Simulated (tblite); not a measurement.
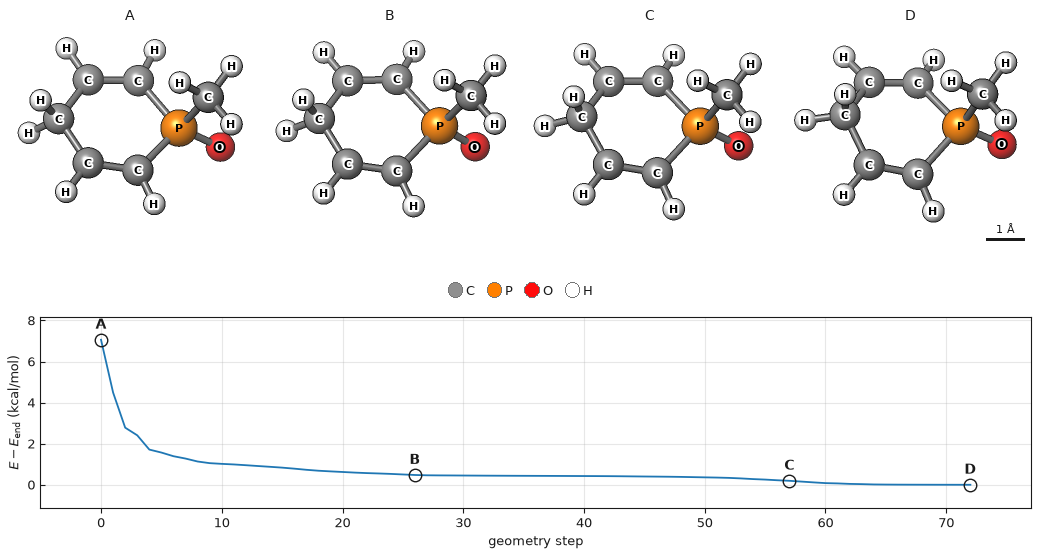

Frames of a relaxation of C$_{6}$H$_{9}$OP, marked on the history of the run. The picture is a ball-and-stick view, seen from a free direction.

Computed with tblite 0.8.0, GFN2-xTB geometry optimisation, gas phase. 

**What happens along the run?**

After 72 geometry steps the energy has fallen by 7.06 kcal/mol. The atom that moves furthest after the best rigid fit is an H atom (0.73 Å). Largest moves by element: H 0.73 Å, C 0.27 Å, O 0.15 Å, P 0.09 Å. Near-neighbour distances that change, for instance: C–P 1.754 → 1.807 Å, O–P 1.518 → 1.468 Å, C–C 1.352 → 1.324 Å, C–P 1.817 → 1.838 Å. Among the angles between lasting bonds that change: O–P–C 120.8° → 115.2°, C–P–O 108.1° → 113.0°, C–P–C 101.1° → 105.6°. Groups turn about C–C by about 30°, C–C by about 30°. From step 0 to 26: an H atom moves most (0.18 Å), energy −6.58 kcal/mol. From step 26 to 57: an H atom moves most (0.33 Å), energy −0.28 kcal/mol. From step 57 to 72: an H atom moves most (0.33 Å), energy −0.19 kcal/mol.

Timing: the GFN2-xTB geometry optimisation behind this (17 atoms in its input) took 0.38 s (wall time) on one thread of Arm Neoverse V2, with a peak memory of 0.18 GiB. The host was shared with other jobs.
